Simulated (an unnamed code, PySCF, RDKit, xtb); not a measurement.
# CH6AlMgN: a search for the lowest isomer, part 2 of 3

Given the formula CH6AlMgN and nothing else, which arrangement of the atoms is the most stable in the gas at 298.15 K, and what are its properties?

xtb, the unnamed code and PySCF; isolated molecules. Earlier steps stand in the parts before.

**6. Relaxing the best candidates**

6 candidates are relaxed at B3LYP-D3(BJ)/def2-SVP (chosen among the lowest in one piece). The first, c669b:

Contents of input.yaml:

```yaml
crystal:
  periodic: [false, false, false]
  atoms:
    - {symbol: C, position_ang: [0.014187, 1.802736, -0.664602]}
    - {symbol: Al, position_ang: [-0.934756, 0.133390, -0.143972]}
    - {symbol: Mg, position_ang: [-2.098345, -2.253209, 0.831026]}
    - {symbol: "N", position_ang: [-2.330680, -0.851290, -0.502790]}
    - {symbol: H, position_ang: [0.319775, 1.797206, -1.717420]}
    - {symbol: H, position_ang: [0.923283, 1.954161, -0.067629]}
    - {symbol: H, position_ang: [-0.606991, 2.696367, -0.532762]}
    - {symbol: H, position_ang: [-0.203784, -0.695807, 1.088375]}
    - {symbol: H, position_ang: [-3.074659, -0.764425, -1.188502]}
    - {symbol: H, position_ang: [-2.710861, -3.575893, 1.479649]}
basis:
  gaussian:
    orbitals: def2-SVP
magnetization:
  spin_polarized: false
  initial_magnetization: 0
hamiltonian:
  xc: {name: B3LYP}
  dispersion: d3bj
scf:
  lower_state_search: "off"
relax:
  f_tol: 0.003
```

Run with:

```console
$ dft run input.yaml --threads 2 --pin off --max-ram 4350MiB --events-out events.jsonl --progress --plain --runs-dir runs
```

Standard output:

```text
Warning: RAYON_NUM_THREADS=2 ignored (pool sized by the plan → 2); use --threads N
The last accepted step is kept in runs//last_step.txt (removed where the run ends without a failure and the disk answers)
Functional definition: B3LYP
  name "B3LYP"
  parameter a0 = 0.2
  parameter ax = 0.72
  parameter ac = 0.81
  exchange = (1 - a0 - ax)*slater_x + ax*b88_x + a0*exact_x
  correlation = (1 - ac)*vwn_rpa_c + ac*lyp_c
these checks for a lower state are left out or cut short: stability, starts, cluster_reference, orbital_swaps, neighbouring_geometries, increment
971 factors; integrals over basis functions are off by at most 3.4e-4 eV
mean field evaluation 1: about -14646.8463 eV, gradient 8.3e1 eV
mean field evaluation 2: about -14597.5275 eV, gradient 1.4e2 eV
mean field evaluation 4: about -14662.0073 eV, gradient 1.4e1 eV
mean field evaluation 8: about -14662.4985 eV, gradient 3.5e-1 eV
mean field evaluation 16: about -14662.4989 eV, gradient 3.1e-5 eV
mean field -14662.49892600 eV, -538.8368969317 hartree, gradient 6.2e-6 eV, S^2 0.000000; 0 other end points of the search recorded, 0 dependent functions left out
the calculation of the forces begins
reference -14662.49921803 eV, -538.8369076637 hartree; 22, 22 occupied and 72, 72 virtual orbitals, 971 factors
relax step   1: F+E_penalty+E_count = -14662.82795700 eV  Δ(F+E_penalty+E_count) = +0.000e0 eV  max|allowed force component| = 9.512e-1 eV/Å  Δτ_max = 0.0000 Å  (15 SCF iters, accepted)
these checks for a lower state are left out or cut short: stability, starts, cluster_reference, orbital_swaps, neighbouring_geometries, increment
971 factors; integrals over basis functions are off by at most 3.6e-4 eV
mean field -14662.64558458 eV, -538.8422865353 hartree, gradient 1.6e-6 eV, S^2 0.000000; 0 other end points of the search recorded, 0 dependent functions left out
the calculation of the forces begins
reference -14662.64587907 eV, -538.8422973574 hartree; 22, 22 occupied and 72, 72 virtual orbitals, 971 factors
relax step   2: F+E_penalty+E_count = -14662.97455928 eV  Δ(F+E_penalty+E_count) = -1.466e-1 eV  max|allowed force component| = 2.509e-1 eV/Å  Δτ_max = 0.1949 Å  (20 SCF iters, accepted)
these checks for a lower state are left out or cut short: stability, starts, cluster_reference, orbital_swaps, neighbouring_geometries, increment
971 factors; integrals over basis functions are off by at most 3.6e-4 eV
mean field evaluation 32: about -14662.6762 eV, gradient 2.4e-6 eV
mean field -14662.67621412 eV, -538.8434121499 hartree, gradient 2.4e-6 eV, S^2 0.000000; 0 other end points of the search recorded, 0 dependent functions left out
the calculation of the forces begins
reference -14662.67650830 eV, -538.8434229610 hartree; 22, 22 occupied and 72, 72 virtual orbitals, 971 factors
relax step   3: F+E_penalty+E_count = -14663.00605032 eV  Δ(F+E_penalty+E_count) = -3.149e-2 eV  max|allowed force component| = 2.760e-1 eV/Å  Δτ_max = 0.1948 Å  (19 SCF iters, accepted)
[... from here on, the SCF cycles and remarks between the steps are left out ...]
relax step   4: F+E_penalty+E_count = -14663.01498089 eV  Δ(F+E_penalty+E_count) = -8.931e-3 eV  max|allowed force component| = 1.671e-1 eV/Å  Δτ_max = 0.0325 Å  (20 SCF iters, accepted)
relax step   5: F+E_penalty+E_count = -14663.01583217 eV  Δ(F+E_penalty+E_count) = -8.513e-4 eV  max|allowed force component| = 9.473e-2 eV/Å  Δτ_max = 0.0295 Å  (19 SCF iters, accepted)
relax step   6: F+E_penalty+E_count = -14663.01662786 eV  Δ(F+E_penalty+E_count) = -7.957e-4 eV  max|allowed force component| = 8.086e-2 eV/Å  Δτ_max = 0.0133 Å  (14 SCF iters, accepted)
relax step   7: F+E_penalty+E_count = -14663.01746749 eV  Δ(F+E_penalty+E_count) = -8.396e-4 eV  max|allowed force component| = 1.591e-2 eV/Å  Δτ_max = 0.0172 Å  (20 SCF iters, accepted)
relax step   8: F+E_penalty+E_count = -14663.01752067 eV  Δ(F+E_penalty+E_count) = -5.317e-5 eV  max|allowed force component| = 6.365e-3 eV/Å  Δτ_max = 0.0042 Å  (13 SCF iters, accepted)
relax step   9: F+E_penalty+E_count = -14663.01754322 eV  Δ(F+E_penalty+E_count) = -2.255e-5 eV  max|allowed force component| = 1.158e-2 eV/Å  Δτ_max = 0.0072 Å  (13 SCF iters, accepted)
relax step  10: F+E_penalty+E_count = -14663.01757793 eV  Δ(F+E_penalty+E_count) = -3.471e-5 eV  max|allowed force component| = 5.457e-3 eV/Å  Δτ_max = 0.0033 Å  (14 SCF iters, accepted)
relax step  11: F+E_penalty+E_count = -14663.01760310 eV  Δ(F+E_penalty+E_count) = -2.517e-5 eV  max|allowed force component| = 3.292e-3 eV/Å  Δτ_max = 0.0084 Å  (14 SCF iters, accepted)
relax step  12: F+E_penalty+E_count = -14663.01766122 eV  Δ(F+E_penalty+E_count) = -5.812e-5 eV  max|allowed force component| = 3.570e-2 eV/Å  Δτ_max = 0.0491 Å  (19 SCF iters, accepted)
relax step  13: F+E_penalty+E_count = -14663.01776288 eV  Δ(F+E_penalty+E_count) = -1.017e-4 eV  max|allowed force component| = 3.015e-2 eV/Å  Δτ_max = 0.0052 Å  (13 SCF iters, accepted)
relax step  14: F+E_penalty+E_count = -14663.01802198 eV  Δ(F+E_penalty+E_count) = -2.591e-4 eV  max|allowed force component| = 6.763e-2 eV/Å  Δτ_max = 0.0552 Å  (19 SCF iters, accepted)
relax step  15: F+E_penalty+E_count = -14663.01800237 eV  Δ(F+E_penalty+E_count) = +1.960e-5 eV  max|allowed force component| = 1.018e-1 eV/Å  Δτ_max = 0.0386 Å  (21 SCF iters, rejected (line search))
relax step  16: F+E_penalty+E_count = -14663.01841353 eV  Δ(F+E_penalty+E_count) = -3.916e-4 eV  max|allowed force component| = 3.186e-2 eV/Å  Δτ_max = 0.0187 Å  (20 SCF iters, accepted)
relax step  17: F+E_penalty+E_count = -14663.01906144 eV  Δ(F+E_penalty+E_count) = -6.479e-4 eV  max|allowed force component| = 9.441e-2 eV/Å  Δτ_max = 0.0929 Å  (19 SCF iters, accepted)
relax step  18: F+E_penalty+E_count = -14663.01958756 eV  Δ(F+E_penalty+E_count) = -5.261e-4 eV  max|allowed force component| = 9.643e-2 eV/Å  Δτ_max = 0.0312 Å  (20 SCF iters, accepted)
relax step  19: F+E_penalty+E_count = -14663.02042043 eV  Δ(F+E_penalty+E_count) = -8.329e-4 eV  max|allowed force component| = 7.954e-2 eV/Å  Δτ_max = 0.0372 Å  (20 SCF iters, accepted)
relax step  20: F+E_penalty+E_count = -14663.02151932 eV  Δ(F+E_penalty+E_count) = -1.099e-3 eV  max|allowed force component| = 1.145e-1 eV/Å  Δτ_max = 0.0886 Å  (20 SCF iters, accepted)
relax step  21: F+E_penalty+E_count = -14663.02250903 eV  Δ(F+E_penalty+E_count) = -9.897e-4 eV  max|allowed force component| = 1.128e-1 eV/Å  Δτ_max = 0.0413 Å  (20 SCF iters, accepted)
relax step  22: F+E_penalty+E_count = -14663.02372605 eV  Δ(F+E_penalty+E_count) = -1.217e-3 eV  max|allowed force component| = 8.544e-2 eV/Å  Δτ_max = 0.0466 Å  (20 SCF iters, accepted)
relax step  23: F+E_penalty+E_count = -14663.02453339 eV  Δ(F+E_penalty+E_count) = -8.073e-4 eV  max|allowed force component| = 7.016e-2 eV/Å  Δτ_max = 0.0295 Å  (20 SCF iters, accepted)
relax step  24: F+E_penalty+E_count = -14663.02546799 eV  Δ(F+E_penalty+E_count) = -9.346e-4 eV  max|allowed force component| = 7.323e-2 eV/Å  Δτ_max = 0.0613 Å  (19 SCF iters, accepted)
relax step  25: F+E_penalty+E_count = -14663.01531169 eV  Δ(F+E_penalty+E_count) = +1.016e-2 eV  max|allowed force component| = 4.509e-1 eV/Å  Δτ_max = 0.1650 Å  (18 SCF iters, rejected (line search))
relax step  26: F+E_penalty+E_count = -14663.02385934 eV  Δ(F+E_penalty+E_count) = +1.609e-3 eV  max|allowed force component| = 1.910e-1 eV/Å  Δτ_max = 0.0181 Å  (20 SCF iters, rejected (line search))
relax step  27: F+E_penalty+E_count = -14663.02574619 eV  Δ(F+E_penalty+E_count) = -2.782e-4 eV  max|allowed force component| = 1.527e-2 eV/Å  Δτ_max = 0.0088 Å  (14 SCF iters, accepted)
relax step  28: F+E_penalty+E_count = -14663.02622798 eV  Δ(F+E_penalty+E_count) = -4.818e-4 eV  max|allowed force component| = 1.277e-2 eV/Å  Δτ_max = 0.0335 Å  (20 SCF iters, accepted)
relax step  29: F+E_penalty+E_count = -14663.02123413 eV  Δ(F+E_penalty+E_count) = +4.994e-3 eV  max|allowed force component| = 3.382e-1 eV/Å  Δτ_max = 0.1470 Å  (18 SCF iters, rejected (line search))
relax step  30: F+E_penalty+E_count = -14663.02666010 eV  Δ(F+E_penalty+E_count) = -4.321e-4 eV  max|allowed force component| = 1.815e-2 eV/Å  Δτ_max = 0.0375 Å  (19 SCF iters, accepted)
relax step  31: F+E_penalty+E_count = -14663.02652425 eV  Δ(F+E_penalty+E_count) = +1.359e-4 eV  max|allowed force component| = 1.121e-1 eV/Å  Δτ_max = 0.0733 Å  (19 SCF iters, rejected (line search))
relax step  32: F+E_penalty+E_count = -14663.02694998 eV  Δ(F+E_penalty+E_count) = -2.899e-4 eV  max|allowed force component| = 2.818e-2 eV/Å  Δτ_max = 0.0358 Å  (21 SCF iters, accepted)
relax step  33: F+E_penalty+E_count = -14663.02659491 eV  Δ(F+E_penalty+E_count) = +3.551e-4 eV  max|allowed force component| = 4.097e-2 eV/Å  Δτ_max = 0.0361 Å  (19 SCF iters, rejected (line search))
relax step  34: F+E_penalty+E_count = -14663.02712205 eV  Δ(F+E_penalty+E_count) = -1.721e-4 eV  max|allowed force component| = 1.494e-2 eV/Å  Δτ_max = 0.0176 Å  (20 SCF iters, accepted)
relax step  35: F+E_penalty+E_count = -14663.02716862 eV  Δ(F+E_penalty+E_count) = -4.657e-5 eV  max|allowed force component| = 1.768e-2 eV/Å  Δτ_max = 0.0184 Å  (20 SCF iters, accepted)
relax step  36: F+E_penalty+E_count = -14663.02734011 eV  Δ(F+E_penalty+E_count) = -1.715e-4 eV  max|allowed force component| = 2.933e-2 eV/Å  Δτ_max = 0.0259 Å  (21 SCF iters, accepted)
relax step  37: F+E_penalty+E_count = -14663.02738404 eV  Δ(F+E_penalty+E_count) = -4.393e-5 eV  max|allowed force component| = 2.472e-2 eV/Å  Δτ_max = 0.0061 Å  (13 SCF iters, accepted)
relax step  38: F+E_penalty+E_count = -14663.02746996 eV  Δ(F+E_penalty+E_count) = -8.592e-5 eV  max|allowed force component| = 9.937e-3 eV/Å  Δτ_max = 0.0201 Å  (21 SCF iters, accepted)
relax step  39: F+E_penalty+E_count = -14663.02749763 eV  Δ(F+E_penalty+E_count) = -2.767e-5 eV  max|allowed force component| = 9.215e-3 eV/Å  Δτ_max = 0.0155 Å  (12 SCF iters, accepted)
relax step  40: F+E_penalty+E_count = -14663.02750514 eV  Δ(F+E_penalty+E_count) = -7.508e-6 eV  max|allowed force component| = 6.052e-3 eV/Å  Δτ_max = 0.0093 Å  (13 SCF iters, accepted)
relax step  41: F+E_penalty+E_count = -14663.02750677 eV  Δ(F+E_penalty+E_count) = -1.632e-6 eV  max|allowed force component| = 3.272e-3 eV/Å  Δτ_max = 0.0033 Å  (12 SCF iters, accepted)
these checks for a lower state are left out or cut short: stability, starts, cluster_reference, orbital_swaps, neighbouring_geometries, increment
971 factors; integrals over basis functions are off by at most 5.3e-4 eV
mean field evaluation 288: about -14662.6648 eV, gradient 1.7e-1 eV
mean field -14662.69730903 eV, -538.8441873735 hartree, gradient 7.6e-7 eV, S^2 0.000000; 0 other end points of the search recorded, 0 dependent functions left out
the calculation of the forces begins
reference -14662.69760380 eV, -538.8441982064 hartree; 22, 22 occupied and 72, 72 virtual orbitals, 971 factors
relax step  42: F+E_penalty+E_count = -14663.02750809 eV  Δ(F+E_penalty+E_count) = -1.320e-6 eV  max|allowed force component| = 1.550e-3 eV/Å  Δτ_max = 0.0012 Å  (13 SCF iters, accepted)
Total energy: -14663.02780287 eV, -538.8563327983 hartree
Atom 0 at    -0.014626     1.794402    -0.636769 Å, force    -0.000707    -0.000391     0.000240 eV/Å
Atom 1 at    -0.941557     0.160729    -0.103987 Å, force    -0.000474     0.000049    -0.000254 eV/Å
Atom 2 at    -2.232794    -2.203128     0.751979 Å, force     0.000414     0.000468    -0.000138 eV/Å
Atom 3 at    -2.166816    -0.933580    -0.732831 Å, force    -0.001196    -0.001120     0.001545 eV/Å
Atom 4 at    -0.343638     2.154355    -1.625169 Å, force    -0.000413     0.000240    -0.001083 eV/Å
Atom 5 at     1.076361     1.633962    -0.680964 Å, force     0.001550    -0.000592    -0.000025 eV/Å
Atom 6 at    -0.188643     2.603628     0.093205 Å, force    -0.000208     0.001013     0.000857 eV/Å
Atom 7 at    -0.643698    -0.589605     1.323093 Å, force     0.000411    -0.000143     0.000141 eV/Å
Atom 8 at    -2.674689    -0.892232    -1.612619 Å, force     0.000653     0.000577    -0.001262 eV/Å
Atom 9 at    -2.572732    -3.485293     1.805436 Å, force    -0.000030    -0.000101    -0.000020 eV/Å
Dipole moment:     0.099719     0.381760    -0.315756 e Å
Checks for a lower state left out: stability, starts, cluster_reference, orbital_swaps, neighbouring_geometries, increment
```

Wall time 80 s (2 threads of Arm Neoverse V1, shared host).

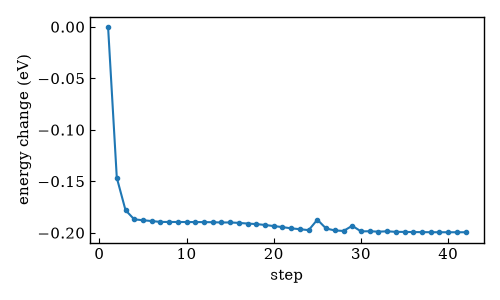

Energy along the run, all evaluated steps.

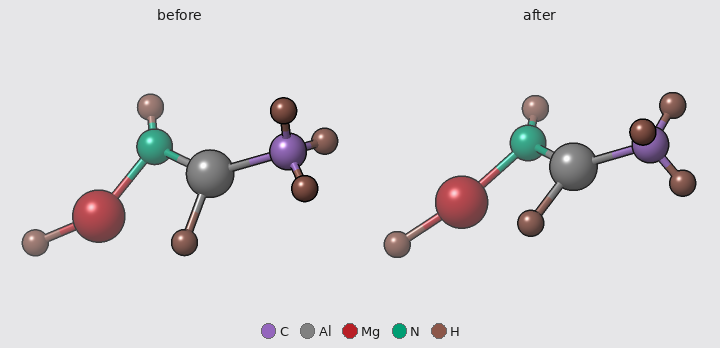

Before and after, at one scale.

After the run. Bond lengths: C1–Al2 1.952 Å, Al2–N4 1.759 Å, Mg3–N4 1.955 Å, C1–H5 1.102 Å, C1–H6 1.104 Å, C1–H7 1.104 Å, Al2–H8 1.640 Å, N4–H9 1.017 Å, Mg3–H10 1.694 Å. Some angles: C1–Al2–N4 138.9°, Al2–N4–Mg3 99.0°, C1–Al2–H8 122.3°, N4–Al2–H8 98.8°, Al2–C1–H5 112.1°, Al2–C1–H6 111.0°, Al2–C1–H7 111.0°, Al2–N4–H9 129.2°, Mg3–N4–H9 131.8°, N4–Mg3–H10 166.1°.

**7. The relaxed candidates**

```
 label     spin  r2SCAN-D4/def2-SVP (kcal/mol)  B3LYP-D3(BJ)/def2-SVP, relaxed (kcal/mol)  time
 c669b  singlet                            0.0                                        0.0  80 s
 c669a  singlet                            4.2                                        0.5  72 s
 c278a  singlet                           11.7                                        3.7  20 s
 c470a  singlet                           15.2                                       13.9  71 s
 c388a  singlet                           14.5                                       14.1  19 s
c486ar  singlet                           12.4                                       16.1  11 s
```

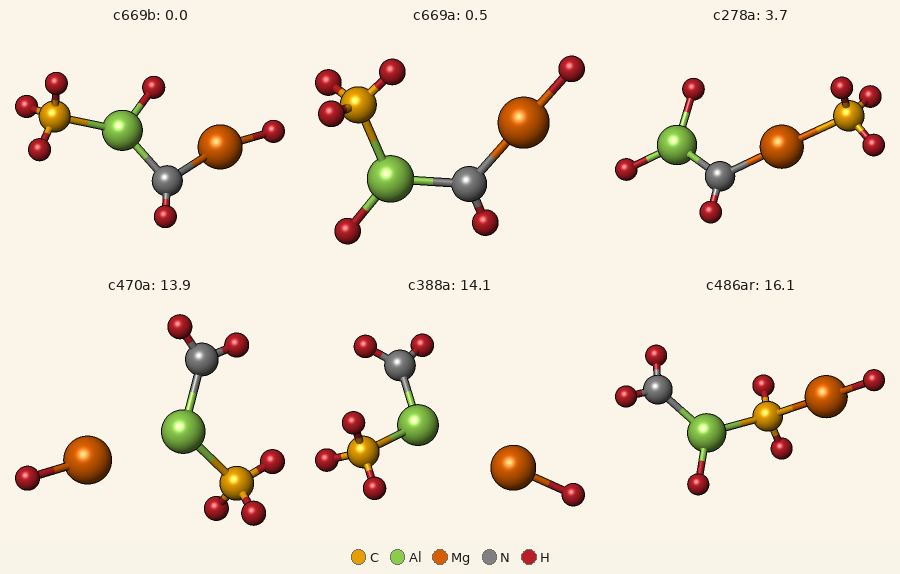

The relaxed structures, with energies at B3LYP-D3(BJ)/def2-SVP in kcal/mol.

**8. Vibrations and thermal terms**

The lowest few in one piece go on as finalists (c470a, c388a, c486ar drop out). Harmonic vibrations at B3LYP-D3(BJ)/def2-SVP test each finalist and give the zero-point energy and the thermal terms. The first, c669b:

Contents of input.yaml:

```yaml
crystal:
  periodic: [false, false, false]
  atoms:
    - symbol: C
      position_ang: [-0.014626, 1.794402, -0.636769]
    - symbol: Al
      position_ang: [-0.941557, 0.160729, -0.103987]
    - symbol: Mg
      position_ang: [-2.232794, -2.203128, 0.751979]
    - symbol: "N"
      position_ang: [-2.166816, -0.933580, -0.732831]
    - symbol: H
      position_ang: [-0.343638, 2.154355, -1.625169]
    - symbol: H
      position_ang: [1.076361, 1.633962, -0.680964]
    - symbol: H
      position_ang: [-0.188643, 2.603628, 0.093205]
    - symbol: H
      position_ang: [-0.643698, -0.589605, 1.323093]
    - symbol: H
      position_ang: [-2.674689, -0.892232, -1.612619]
    - symbol: H
      position_ang: [-2.572732, -3.485293, 1.805436]
basis:
  gaussian:
    orbitals: def2-SVP
hamiltonian:
  xc: {name: B3LYP}
  dispersion: d3bj
scf:
  lower_state_search: off
phonons: {}
```

Run with:

```console
$ dft run input.yaml --threads 2 --pin off --max-ram 4350MiB --events-out events.jsonl --progress --plain --runs-dir runs
```

Standard output (excerpt; [...] marks lines left out):

```text
Warning: RAYON_NUM_THREADS=2 ignored (pool sized by the plan → 2); use --threads N
[... 2 set-up lines as earlier in the session ...]
[...]
969 factors; integrals over basis functions are off by at most 3.9e-4 eV
[...]
mean field -14662.69730993 eV, -538.8441874067 hartree, gradient 5.8e-6 eV, S^2 0.000000; 0 other end points of the search recorded, 0 dependent functions left out
[...]
Atom 9 at    -2.572732    -3.485293     1.805436 Å, force    -0.000005    -0.000087     0.000006 eV/Å
Dipole moment:     0.099718     0.381759    -0.315756 e Å
Vibrations: 62.95 89.38 108.68 239.10 336.39 343.18 446.49 552.57 620.94 652.32 688.49 691.97 812.13 840.95 890.55 1215.85 1425.69 1426.34 1622.81 1729.79 3019.98 3102.87 3117.90 3605.21 cm⁻¹, zero-point energy 1.713618 eV
Checks for a lower state left out: stability, starts, cluster_reference, orbital_swaps, neighbouring_geometries, increment
```

It took 86 s on 2 threads of Arm Neoverse V1, shared host.

**9. Zero-point energy and free-energy terms**

At 298.15 K and 1 atm, ideal gas, rigid rotor and harmonic oscillator:

```
label                 SMILES     spin  point group  lowest mode (cm⁻¹)  zero-point (kcal/mol)  G − E (kcal/mol)
c669b  [CH3][AlH][NH][MgH] ‡  singlet           Cs                  63                   39.5              19.8
c669a    [CH3][AlH][NH][MgH]  singlet           Cs                  55                   39.2              19.2
c278a    [CH3][Mg][NH][AlH2]  singlet           C1                 11i                   39.5              19.6
```

Chiral structures get −RT ln 2 for their mirror image.

‡ marks the bonded skeleton alone, with all bonds drawn single: no Lewis structure was assigned that passes a check against the bond lengths.

c278a keeps an imaginary mode, a small one that points to a nearly free motion; the harmonic terms are rough for it.

**10. The final energy**

Single points at CCSD(T)/def2-SVP + MP2/def2-TZVPP - MP2/def2-SVP on the refined geometries decide the order.

c669b, CCSD(T)/def2-SVP:

Contents of input.yaml:

```yaml
crystal:
  periodic: [false, false, false]
  atoms:
    - {symbol: C, position_ang: [-0.014626, 1.794402, -0.636769]}
    - {symbol: Al, position_ang: [-0.941557, 0.160729, -0.103987]}
    - {symbol: Mg, position_ang: [-2.232794, -2.203128, 0.751979]}
    - {symbol: "N", position_ang: [-2.166816, -0.933580, -0.732831]}
    - {symbol: H, position_ang: [-0.343638, 2.154355, -1.625169]}
    - {symbol: H, position_ang: [1.076361, 1.633962, -0.680964]}
    - {symbol: H, position_ang: [-0.188643, 2.603628, 0.093205]}
    - {symbol: H, position_ang: [-0.643698, -0.589605, 1.323093]}
    - {symbol: H, position_ang: [-2.674689, -0.892232, -1.612619]}
    - {symbol: H, position_ang: [-2.572732, -3.485293, 1.805436]}
basis:
  gaussian:
    orbitals: def2-SVP
correlation:
  method: ccsd_t
  frozen_orbitals: {"N": 1, H: 0, Mg: 1, Al: 5, C: 1}
```

Run with:

```console
$ dft run input.yaml --threads 2 --pin off --max-ram 4350MiB --events-out events.jsonl --progress --plain --runs-dir runs
```

Standard output (excerpt; [...] marks lines left out):

```text
Warning: RAYON_NUM_THREADS=2 ignored (pool sized by the plan → 2); use --threads N
Functional definition: HF
  name "HF"
[...]
907 factors; integrals over basis functions are off by at most 1.0e-3 eV
[...]
mean field -14616.71581355 eV, -537.1543985820 hartree, gradient 1.4e-6 eV, S^2 0.000000; 0 other end points of the search recorded, 0 dependent functions left out
8 core orbitals not correlated, not the lowest: weight in the atoms' cores, before any rotation towards them, 1.000 or more for the frozen orbitals, at most 0.000 for the correlated occupied ones
reference -14616.71581355 eV, -537.1543985820 hartree; 14, 14 occupied and 72, 72 virtual orbitals, 907 factors
second order -11.75538456 eV of doubles, -0.00000000 eV of singles
cycle   1  -12.38952848 eV  change   -6.3e-1 eV  update   9.6e-2
[...]
cycle   9  -12.87679237 eV  change    7.5e-7 eV  update   2.3e-5
perturbative correction -0.37724401 eV, -0.0138634617 hartree
Total energy: -14629.96984993 eV, -537.6414754352 hartree
```

It took 5.4 s on 2 threads of Arm Neoverse V1, shared host.

**11. c669b at MP2/def2-TZVPP**

Contents of input.yaml:

```yaml
crystal:
  periodic: [false, false, false]
  atoms:
    - symbol: C
      position_ang: [-0.014626, 1.794402, -0.636769]
    - symbol: Al
      position_ang: [-0.941557, 0.160729, -0.103987]
    - symbol: Mg
      position_ang: [-2.232794, -2.203128, 0.751979]
    - symbol: "N"
      position_ang: [-2.166816, -0.933580, -0.732831]
    - symbol: H
      position_ang: [-0.343638, 2.154355, -1.625169]
    - symbol: H
      position_ang: [1.076361, 1.633962, -0.680964]
    - symbol: H
      position_ang: [-0.188643, 2.603628, 0.093205]
    - symbol: H
      position_ang: [-0.643698, -0.589605, 1.323093]
    - symbol: H
      position_ang: [-2.674689, -0.892232, -1.612619]
    - symbol: H
      position_ang: [-2.572732, -3.485293, 1.805436]
basis:
  gaussian:
    orbitals: def2-TZVPP
correlation:
  method: mp2
  frozen_orbitals: {"N": 1, H: 0, Mg: 1, Al: 5, C: 1}
```

Run with:

```console
$ dft run input.yaml --threads 2 --pin off --max-ram 4350MiB --events-out events.jsonl --progress --plain --runs-dir runs
```

Standard output (excerpt; [...] marks lines left out):

```text
Warning: RAYON_NUM_THREADS=2 ignored (pool sized by the plan → 2); use --threads N
[... 2 set-up lines as earlier in the session ...]
[...]
1359 factors; integrals over basis functions are off by at most 1.2e-3 eV
[...]
mean field -14624.03818228 eV, -537.4234906698 hartree, gradient 2.0e-6 eV, S^2 0.000000; 0 other end points of the search recorded, 0 dependent functions left out
8 core orbitals not correlated, not the lowest: weight in the atoms' cores, before any rotation towards them, 1.000 or more for the frozen orbitals, at most 0.000 for the correlated occupied ones
reference -14624.03818228 eV, -537.4234906698 hartree; 14, 14 occupied and 198, 198 virtual orbitals, 1359 factors
second order -18.70537769 eV of doubles, -0.00000000 eV of singles
Total energy: -14642.74355997 eV, -538.1109006210 hartree
```

Wall time 3.6 s (2 threads of Arm Neoverse V1, shared host).

(Continued in part 3 of 3.)
